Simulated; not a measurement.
HNSe₂Si (SMILES N=[Si]1[Se][Se]1)

```xyz
5

N    -1.7797    1.5733    2.7353
Se    1.6954    0.9941    2.2462
Se    0.6264    0.8098   -0.0434
Si   -0.4798    1.2542    1.8658
H    -2.7091    1.6460    2.3305
```

Geometry: B3LYP/6-31G*.

Computed with isolated molecule in a Gaussian basis; Kohn-Sham density functional theory, functional PBE0.

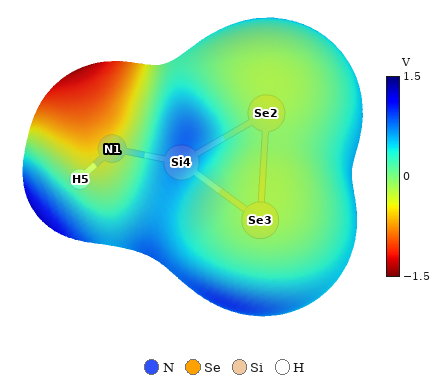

Figure 1. The electrostatic potential painted on the density surface at 0.001 e/bohr³, seen at a tilt; the colour scale runs from red (negative) to blue (positive).

### Where is the surface potential most negative and most positive?

The most negative region (about −1.4 V) lies over N1, the most positive (about +1.2 V) over H5. N1 is a likely acceptor of a hydrogen bond.

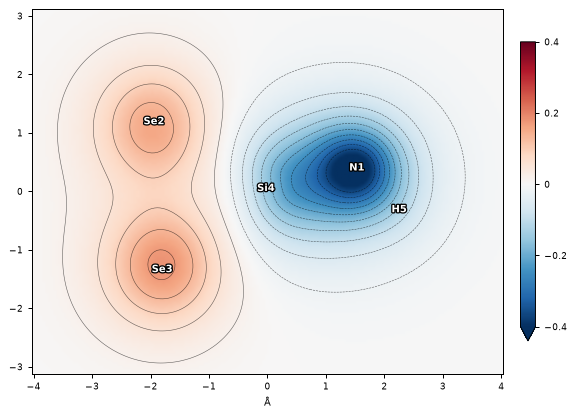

Figure 2. The HOMO−1 on a plane 0.8 Å above the molecular plane (values in Å⁻³ᐟ²; the overall sign is arbitrary).

### What is the character of this orbital?

It lies mainly on N1 (about 55 %), Si4 (about 20 %), Se3 (about 10 %) and Se2 (about 10 %); it changes sign across the molecular plane (π type); π-bonding across N1–Si4; π-antibonding (a node) across Se2–Si4 and Se3–Si4. Its energy is −7.84 eV.

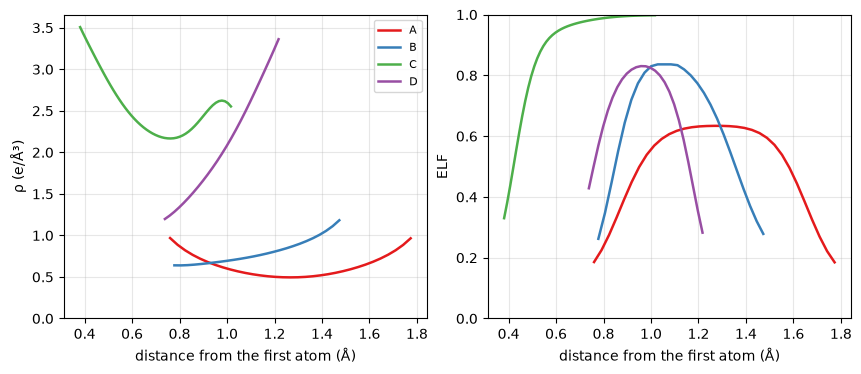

Figure 3. Total electron density and electron localisation function along straight lines between neighbouring atoms. The curves leave out the atomic cores.

### Which curve belongs to which contact (N–H, Se–Se, Si–N and Si–Se)? The first atom named is at distance zero.

Curve A: Se–Se (2.53 Å): the density is about 0.5 e/Å³ at the midpoint; the ELF peaks at about 0.65 between the atoms. Curve B: Si–Se (2.22 Å): ρ is about 0.75 e/Å³ halfway, with its minimum of 0.64 e/Å³ about 0.8 Å from Si; the ELF peaks at about 0.85 between the atoms; localised, covalent bonding. Curve C: N–H (1.02 Å): the density is about 2.8 e/Å³ at the midpoint; the ELF climbs to about 1 towards the hydrogen, as it does in any bond to H: an ordinary covalent bond to hydrogen. Curve D: Si–N (1.60 Å): ρ at the midpoint is about 1.3 e/Å³; the ELF peaks at about 0.85 between the atoms; a short, strongly polar bond.

The run behind this (5 atoms in its input) took 37 s of wall time on one thread of Intel Xeon at 2.5 GHz (Skylake/Cascade Lake). Command: `dft run input.yaml --threads 1 --pin off --max-ram 2610MiB --events-out events.jsonl --progress --plain --runs-dir runs`. The host was shared with other jobs. The program was a development build.
